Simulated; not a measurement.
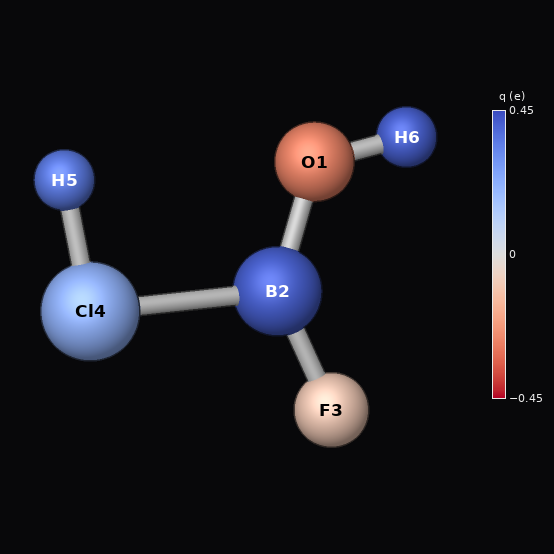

Atoms are coloured by their Mulliken charges. The species has charge +1 and is a spin singlet. The computed structure is the end point of a PBE0-D4/def2-TZVP optimisation. No frequency run is at hand to confirm it as a minimum. Properties computed with RKS PBE0-D4/def2-TZVP.

Question: Which atom carries the highest charge (most positive or least negative)?

Answer: B2, H6 (0.40 e).

Question: And the lowest?

Answer: O1 (−0.27 e).

List the Mulliken charges.

```
atom  value (e)
  O1      −0.27
  B2       0.40
  F3      −0.09
 Cl4       0.21
  H5       0.34
  H6       0.40
```

Mulliken values depend strongly on the basis set and can even reverse the polarity of a bond.

Time and hardware: the PBE0-D4/def2-TZVP run behind this (6 atoms in its input) needed 21 s of wall time on 2 threads of Arm Neoverse V1. The host was shared, so the time is rough. The program was a development build.
